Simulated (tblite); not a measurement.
**Frequency calculation of C2H4CuF2O (charge +1)**

C2H4CuF2O, charge +1, computed with GFN2-xTB harmonic vibrations, gas phase (tblite 0.8.0).

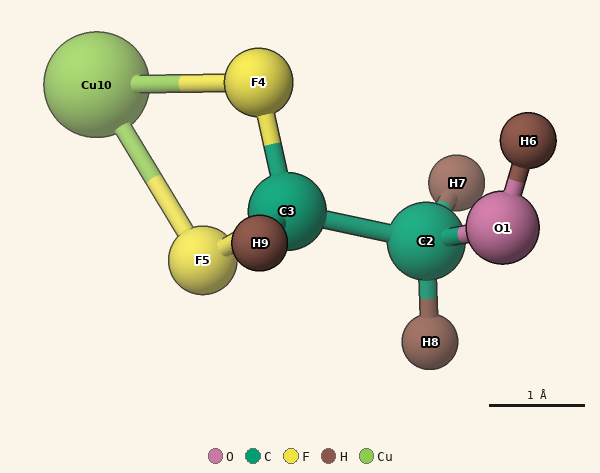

Figure 1. The input geometry (ball-and-stick view, seen at a tilt; atoms are numbered from 1 in the order of the input). Sticks mark near contacts. Bond lengths as drawn: Cu–F 2.24 to 2.25 Å, C–C 1.53 Å, C–F 1.38 to 1.39 Å, C–H 1.10 Å, C–O 1.39 Å and H–O 0.97 Å.

Input file:
```
{"job": {"kind": "ir", "xc": "GFN2-xTB", "basis": "xTB"}, "charge": 1, "multiplicity": 1}
O      1.038821    -1.336378    -0.008935
C      0.124090    -0.420720    -0.503862
C     -0.244035     0.612754     0.568548
F      0.635123     1.694871     0.600665
F     -1.425065     1.276606     0.292968
H      1.946395    -1.012092    -0.064640
H      0.467160     0.094576    -1.408774
H     -0.791515    -0.977672    -0.734116
H     -0.295967     0.185643     1.579173
Cu    -0.756311     3.427652     0.312241
```

The first line tells a small driver script what to run in tblite; the rest is the geometry in Å.

Command:
```bash
OMP_NUM_THREADS=1 python <driver script> task.json out
```

What the program printed:
```
mode    cm-1     km/mol
  1      50.3      2.17
  2      66.7      2.13
  3     142.1     11.50
  4     164.2     20.43
  5     242.2      4.63
  6     321.7    222.65
  7     417.3      9.62
  8     425.8     30.64
  9     566.0     10.08
 10     806.6     97.57
 11     929.4     94.01
 12    1001.0    127.98
 13    1026.5     59.71
 14    1118.3    119.73
 15    1142.5      9.61
 16    1188.6      5.93
 17    1221.9     24.30
 18    1298.6     35.19
 19    1308.8     40.85
 20    1417.4      8.45
 21    2917.6      7.25
 22    2934.5      8.49
 23    2957.5      3.25
 24    3515.2     41.23
ZPE 162.577  H(298)-E 185.254  G(298)-E 76.311 kJ/mol  S 365.40 J/(mol K)
```

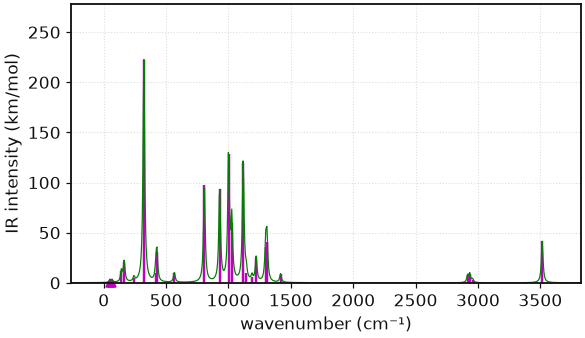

Figure 2. Harmonic infrared spectrum, unscaled: sticks (degenerate modes added up, dark ones marked on the axis) with a Lorentzian envelope of 16 cm⁻¹ full width, scaled to the tallest stick. 24 modes from 50 to 3515 cm⁻¹, none imaginary. The strongest line is at 322 cm⁻¹ (223 km/mol).

Key numbers:

```tsv
quantity	value
outcome	converged
total energy	−633.3766 eV
zero-point energy	38.8570 kcal/mol
hardware	1 CPU thread, shared host
peak memory	0.59 GiB
```

Run time: the GFN2-xTB harmonic vibrations run behind this (10 atoms in its input) took 0.27 s on one thread of Arm Neoverse V1. The machine was shared with other jobs.
